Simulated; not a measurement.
**HfSn3Au: one candidate of a structure search**

Aim: relax a trial structure of HfSn3Au and see where it ends.

Computed with an electronic-structure code (DFT PBE, scalar-relativistic, plane waves, PAW, unless a step's input says otherwise).

2 further runs of the same task are left out: 1 that didn't finish, 1 set aside as unsound or not needed.

## 1. The starting structure

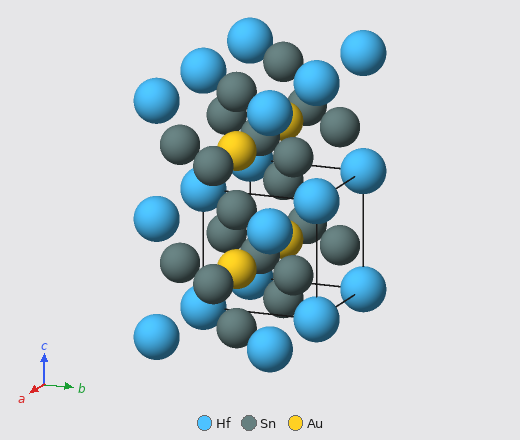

The starting structure, seen slightly off an axis (hafnium blue, tin teal, gold amber). 2×1×2 cells are drawn. Atoms on the faces are drawn again on the opposite ones.

As a file:

```
CELL_PARAMETERS angstrom
4.65250 0.00000 0.00000
0.00000 4.65250 0.00000
0.00000 0.00000 4.65250
ATOMIC_POSITIONS crystal
Hf 0.00000 0.00000 0.00000
Sn 0.50000 0.50000 0.00000
Sn 0.00000 0.50000 0.50000
Sn 0.50000 0.00000 0.50000
Au 0.50000 0.50000 0.50000
```

A structure generator made this guess: species swapped into a database cell of LaCoO3 (Pm-3m, No. 221), with Hf on the La sites, Au on the Co sites and Sn on the O sites. Lengths come from tabulated atomic sizes and are only a guess.

## 2. A first look at the guess

The input, input.yaml:

```yaml
crystal:
  lattice:
    - [4.65250337, 0.0, 0.0]
    - [0.0, 4.65250337, 0.0]
    - [0.0, 0.0, 4.65250337]
  atoms:
    - { symbol: Hf, position: [0.0, 0.0, 0.0] }
    - { symbol: Sn, position: [0.5, 0.5, 0.0] }
    - { symbol: Sn, position: [0.0, 0.5, 0.5] }
    - { symbol: Sn, position: [0.5, 0.0, 0.5] }
    - { symbol: Au, position: [0.5, 0.5, 0.5] }
basis:
  ecutwfc: 420
kpoints:
  mp_grid: { grid: [4, 4, 4] }
hamiltonian:
  xc: pbe
scf:
  occupations: { method: gaussian, width: 0.1 }
  lower_state_search: "off"
output:
  forces: true
  stress: true
  eigenvalues: true
```

Command:

```bash
dft run input.yaml --threads 1 --pin off --max-ram 2048MiB --backend cpu --events-out ev --progress --plain --runs-dir out
```

What it wrote (excerpt; [...] marks lines left out):

```text
Warning: RAYON_NUM_THREADS=1 ignored (pool sized by the plan → 1); use --threads N
[...]
Pseudopotentials: kind: paw
Pseudopotential: Hf, paw, valence charge 26, recommended cutoff 420 eV (normal), Hf.paw
Pseudopotential: Sn, paw, valence charge 14, recommended cutoff 420 eV (normal), Sn.paw
Pseudopotential: Au, paw, valence charge 19, recommended cutoff 420 eV (normal), Au.paw
Functional definition: PBE
[...]
Crystal: 5 atoms, lattice volume = 100.707 Å³
Basis set: ecut = 420 eV, 1935 PW (Γ), exchange–correlation on 64×64×64 points (8 copies of the dense FFT grid, shifted against one another)
Bands: 53, of which v1, the nominal top of the filled ones, is band 44 counted from 1 (43 counted from 0)
[...]
SCF converged after 7 iterations
Free energy (F): -46934.031788 eV
[...]
E sigma→0 (E₀):  -46934.021733 eV
Entropy (-TS):   -0.020109 eV (-4.022 meV/atom)
Fermi energy:    18.131310 eV
[...]
--- Forces (eV/Å), atoms counted from 1 ---
  atom   1  Hf    -0.00000000     0.00000000     0.00000000
  atom   2  Sn    -0.00000000     0.00000000    -0.00000000
  atom   3  Sn     0.00000000     0.00000000     0.00000000
  atom   4  Sn     0.00000000     0.00000000     0.00000000
  atom   5  Au     0.00000000     0.00000000    -0.00000000
[...]
--- Stress (GPa, compression-positive) ---
       55.306584      -0.000000      -0.000000
        0.000000      55.306584       0.000000
       -0.000000       0.000000      55.306584
  P = ⅓ Tr σ = 55.3066 GPa (553.066 kbar)
--- Band table (eV; the first three rows and the last of 10) ---
[...]
```

Wall time 3.1 s (1 thread of Arm Neoverse V2, shared host); peak memory 0.39 GiB.

From the probe: pressure 55.3 GPa, largest force 0.00 eV/Å, gap on this mesh none (metal). A cheap, loose relaxation comes first.

(Part 1 of 3 ends here.)
